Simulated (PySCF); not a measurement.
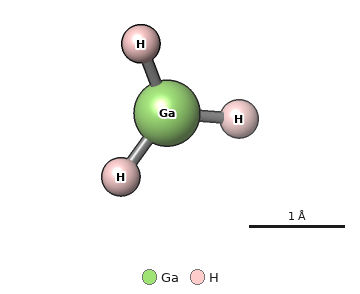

*The structure as given in the input (ball-and-stick view, seen at a tilt). Sticks mark near contacts.*

## Spin–spin coupling calculation, with input and output: GaH₃

- system: GaH₃ (gallium hydride (gah3)), SMILES [GaH3]
- method: wB97X-D/cc-pVTZ indirect spin-spin coupling, non-relativistic, gas phase (PySCF 2.14.0)

Some settings of this run were made unusual or wrong on purpose. The geometry comes from this level: GFN2-xTB, altered.

Input file
```
{"job": {"kind": "j", "xc": "wB97X-D", "basis": "cc-pVTZ", "scf": {"max_cycle": 80}}, "charge": 0, "multiplicity": 1}
Ga     0.001165     0.000617    -0.003002
H      0.000498     0.829315    -0.007062
H      0.719538    -0.412868     0.002437
H     -0.715787    -0.414540    -0.004463
```

The first line tells a small driver script what to run in PySCF; the rest is the geometry in Å.

Run as:
```bash
OMP_NUM_THREADS=1 python <driver script> task.json out
```

The program's output
```
final grid: 29408 points
cycle   1  E = -1925.0659723957  dE =  2.511e+00  |g| = 8.168e-01  |ddm| = 8.188e+00
cycle   2  E = -1925.0590383619  dE =  6.934e-03  |g| = 8.725e-01  |ddm| = 4.513e+00
cycle   3  E = -1925.1178870914  dE = -5.885e-02  |g| = 2.159e-02  |ddm| = 2.616e+00
cycle   4  E = -1925.1179628771  dE = -7.579e-05  |g| = 2.073e-03  |ddm| = 9.794e-02
cycle   5  E = -1925.1179653723  dE = -2.495e-06  |g| = 5.394e-04  |ddm| = 1.487e-02
cycle   6  E = -1925.1179654414  dE = -6.913e-08  |g| = 9.556e-05  |ddm| = 3.869e-03
cycle   7  E = -1925.1179654452  dE = -3.761e-09  |g| = 1.367e-05  |ddm| = 4.942e-04
cycle   8  E = -1925.1179654453  dE = -9.049e-11  |g| = 1.104e-06  |ddm| = 1.369e-04
converged SCF energy = -1925.1179654453

Indirect spin-spin couplings (Hz)
  i      j    bonds     total        FC       PSO       DSO        SD
  1 H    2 H    2    -53.824     0.639     7.177   -62.384     0.744
  1 H    3 H    2    -53.918     0.660     7.192   -62.514     0.744
  2 H    3 H    2    -53.857     0.669     7.186   -62.456     0.744
```

What the run reported

| quantity | value |
| --- | --- |
| outcome | converged |
| total energy | −1925.117965 hartree |
| HOMO | −10.29 eV |
| LUMO | −0.33 eV |
| dipole moment | 0.00 D |
| hardware | 1 CPU thread, shared host |
| wall time | 4.8 s |
| peak memory | 0.33 GiB |

Some settings of this run were drawn to be unusual or wrong. It converged; results that depend on the unusual settings are not reference values. Spin–orbit coupling is left out, which matters for the heavy atoms.

Hardware: one thread of Arm Neoverse N1. The machine was shared with other jobs.
